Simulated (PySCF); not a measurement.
## Electronic structure of C₂H₇NSSi₂ in real space

Input

```
{"job": {"kind": "uv", "xc": "CAM-B3LYP", "basis": "def2-SVPD", "nstates": 8, "ntriplets": 3}, "charge": 0, "multiplicity": 1}
C      2.472052     0.097046     0.083153
Si     0.679408    -0.336055    -0.323497
C      0.032702    -1.533438     0.960457
N     -0.395033    -2.240255     1.753918
S     -0.490279     1.468266    -0.173748
Si    -2.535124     0.818118    -0.338447
H      2.558378     0.512041     1.084291
H      2.856609     0.836388    -0.613388
H      3.107171    -0.782041     0.026482
H      0.457696    -0.971756    -1.621216
H     -2.768187    -0.187720     0.685855
H     -2.711265     0.265538    -1.676628
H     -3.268516     2.054354    -0.136510
```

Run with:

```sh
OMP_NUM_THREADS=1 python probes_run.py task.json out
```

Geometry: GFN2-xTB.

All numbers below come from CAM-B3LYP/def2-SVPD, SCF density, gas phase (PySCF 2.14.0).

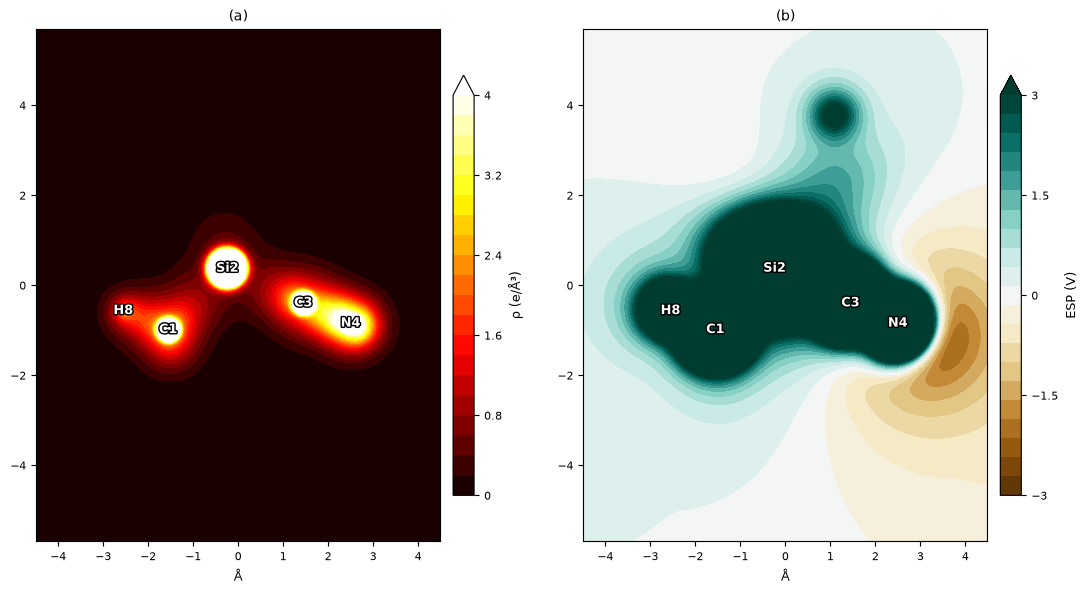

Figure 1. (a) electron density; (b) molecular electrostatic potential on the plane of atoms Si2, C1 and H8.

Q: What does the map show?

A:
- The section cuts through C, Si, N and H sites.
- C–N (1.15 Å): ρ at the midpoint is about 3.7 e/Å³.
- C–Si (1.87 Å): ρ is about 0.9 e/Å³ halfway.
- C–H (1.09 Å): ρ at the midpoint is about 1.9 e/Å³.
- In this plane, outside the dense part of the molecule, the potential is most negative (−2.0 V) near N4.

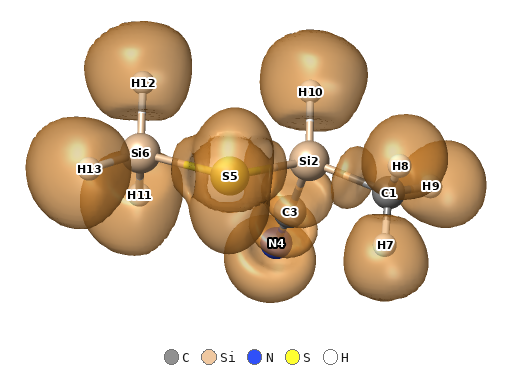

Figure 2. Isosurface of the electron localisation function at 0.8 (orange), seen at an oblique angle. Core shells and regions of very low density are left out.

Q: What do the ELF domains correspond to?

A: The surface consists of one region between bonded C–N atoms (shared pairs), two regions between bonded C–Si atoms (shared pairs), seven regions around hydrogen nuclei, one region on S in which the atom's valence shell and bonds are merged and one lobe on N, pointing away from the bonds (lone pairs). Along the contacts the grid gives the following. C–N (1.15 Å): the ELF peaks at about 0.85 between the atoms: a multiple bond. C–Si (1.87 Å): the ELF peaks at about 1 between the atoms; a covalent bond.

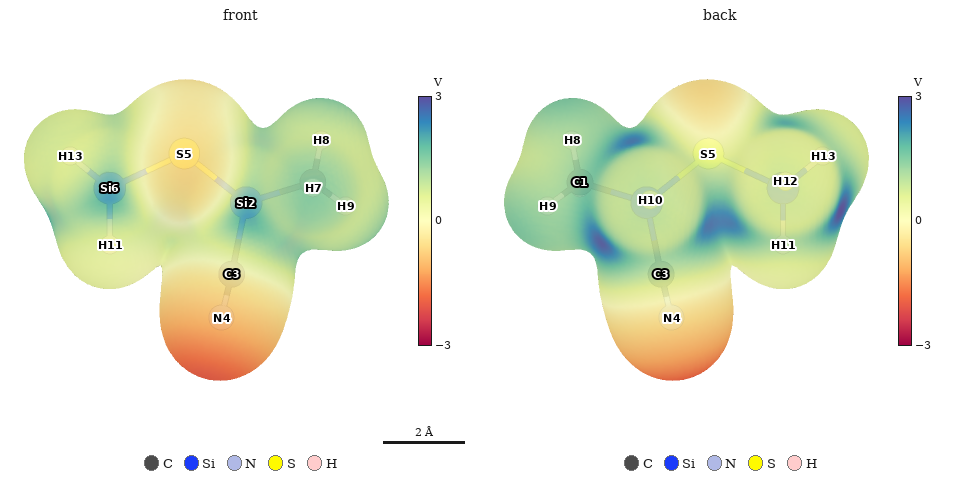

Figure 3. The electrostatic potential painted on the density surface at 0.004 e/bohr³, seen from the front and from behind; the colour scale runs from red (negative) to blue (positive).

Q: Where is the surface potential most negative and most positive?

A: The most negative region (about −1.9 V) lies over N4, the most positive (about +2.8 V) over Si2 and Si6. N4 is a likely acceptor of a hydrogen bond.

Q: How polar is the molecule by this calculation?

A: Its dipole moment is 2.98 D.

The TDDFT CAM-B3LYP/def2-SVPD run behind this (13 atoms in its input) needed 82 s of wall time on one thread (processor not recorded).
